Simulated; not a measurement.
## GaHCl2O (SMILES [OH][Ga]([Cl])[Cl]): methods side by side

GaHCl2O has 5 atoms, charge 0, and is taken as a singlet. As SMILES, `[OH][Ga]([Cl])[Cl]`. The shape was relaxed beforehand at PBE0/def2-SVP.

```tsv
atom	x (Å)	y (Å)	z (Å)
O	0.2542	1.3550	0.2457
Ga	0.1171	-0.3940	0.0554
Cl	1.5060	-1.6389	1.0623
Cl	-1.4141	-1.2449	-1.1609
H	-0.4133	1.8492	-0.2438
```

Quantity: the dissociation energy of the Ga2–O1 bond into doublet GaCl2 and doublet OH (shapes relaxed at PBE0/def2-SVP, no zero-point term), in eV. The values are calculated.

| level | kind | program | value (eV) | CPU time (all runs) |
| --- | --- | --- | --- | --- |
| BLYP/def2-SVP | GGA | unnamed code | 4.26 | 7.1 s |
| PBE/def2-SVP | GGA | unnamed code | 4.48 | 6.7 s |
| r2SCAN/def2-SVP | meta-GGA | unnamed code | 4.38 | 19 s |
| B3LYP/def2-SVP | global hybrid | unnamed code | 4.27 | 9.7 s |
| PBE0-D4/def2-SVP | global hybrid | unnamed code | 4.41 | 10 s |
| wB97M-V/def2-SVP | range-separated hybrid | unnamed code | 4.58 | 46 s |
| B2PLYP/def2-SVP | double hybrid | unnamed code | 4.45 | 14 s |
| RPA@PBE/def2-SVP | RPA | unnamed code | 4.11 | 11 s |

All-electron rows without a relativistic Hamiltonian named are non-relativistic. The values span 4.11 to 4.58 eV. Measured bond enthalpies also hold zero-point and thermal terms, a few tenths of an eV less. CPU times are rough (shared hosts).

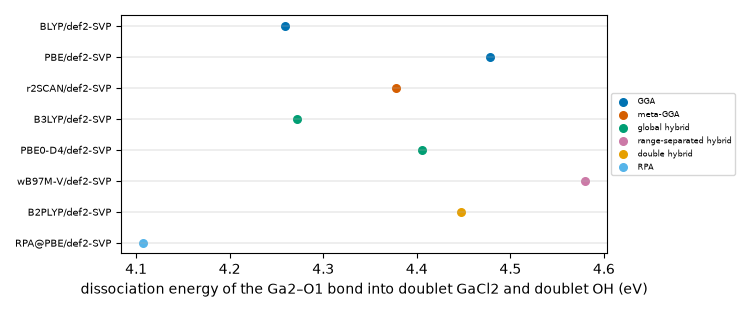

The values of the table, level by level.

Hardware for the timed runs behind this: one thread of Arm Neoverse N1. The machines were shared, and the program was a development build.
